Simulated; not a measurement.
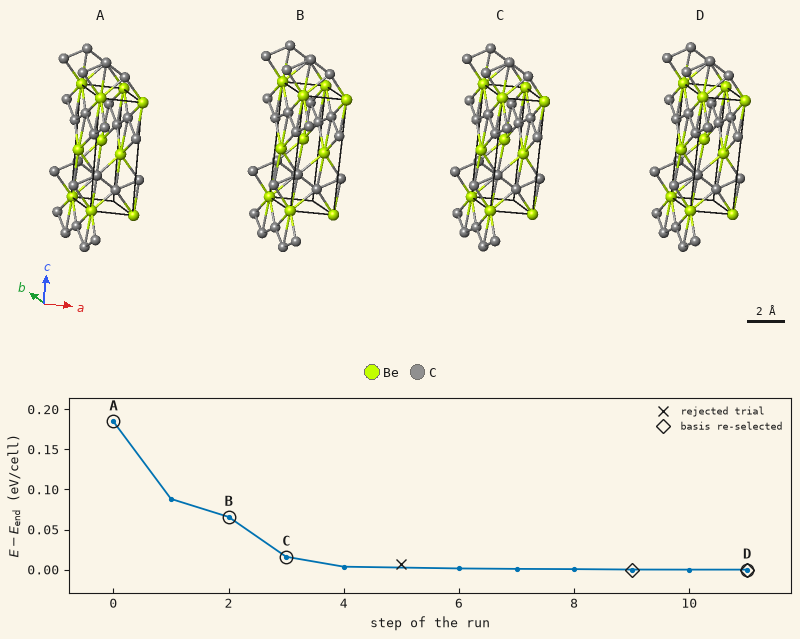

Frames of a relaxation of crystalline BeC2 (built on the anatase_141 type) (coarse preliminary run), marked on the history of the run. The picture is a ball-and-stick view of the cell of the calculation, seen slightly off an axis.

These are results of DFT PBE, scalar-relativistic, plane waves, PAW, not measurements. Set-up: plane-wave cutoff 420 eV; k-point mesh 10 × 10 × 10; occupations gaussian; smearing width 0.1 eV; no spin polarisation; cell and atoms relaxed; force threshold 0.015 eV/Å; at most 120 steps.

Describe the path.

Over 8 accepted moves (11 points after the start) the energy falls by 0.185 eV per cell of the calculation. Largest force component: 1.7 eV/Å at the start, 0.0076 eV/Å at the end. The pressure goes from −1.80 to 0.03 GPa. The line search rejected the trial step at point 5 of the run, counted from 0. The SCF was repeated twice at an unchanged geometry on a basis and grid sized afresh for the cell, which shifted the energy by 0.5 meV per cell of the calculation at most. The largest move relative to the cell is that of a Be atom, 0.085 Å along [−2 −1 0]. By element the largest moves are Be 0.085 Å, C 0.051 Å. Cell: a 2.561 → 2.544 Å (−0.7 %), b 2.581 → 2.544 Å (−1.5 %), c 6.979 → 6.992 Å (+0.2 %), α 100.4° → 100.1°, β 103.3° → 100.2°, γ 90.2° → 91.6°. Volume −0.8 %. Some distances before and after: Be–C 1.952 → 1.843 Å, Be–C 1.735 → 1.843 Å, C–C 1.548 → 1.459 Å, Be–C 1.918 → 1.843 Å. Among the angles between lasting bonds that change: C–Be–C 116.1° → 122.5°, C–Be–C 174.6° → 179.9°, Be–C–C 65.9° → 60.7°. The space group (tolerance 0.01 Å) goes from P1 (No. 1) to Fddd (No. 70). Energy changes below include the shifts from bases selected anew. From step 0 to 2: Be atoms move most (0.09 Å), volume +0.3 %, energy −0.119 eV per cell of the calculation. From step 2 to 3: volume −1.2 %, energy −49.8 meV per cell of the calculation. From step 3 to 11: volume +0.1 %, energy −16.0 meV per cell of the calculation.

The PBE cell relaxation behind this (6 atoms in its input) took 5.7 min of wall time on one thread of Intel Xeon 6975P-C (Granite Rapids), with a peak memory of 0.7 GiB. Launch command: `dft run input.yaml --threads 1 --pin off --max-ram 2560MiB --backend cpu --events-out ev --progress --plain --runs-dir out`. The host was shared, so the time is rough. The program was a development build.
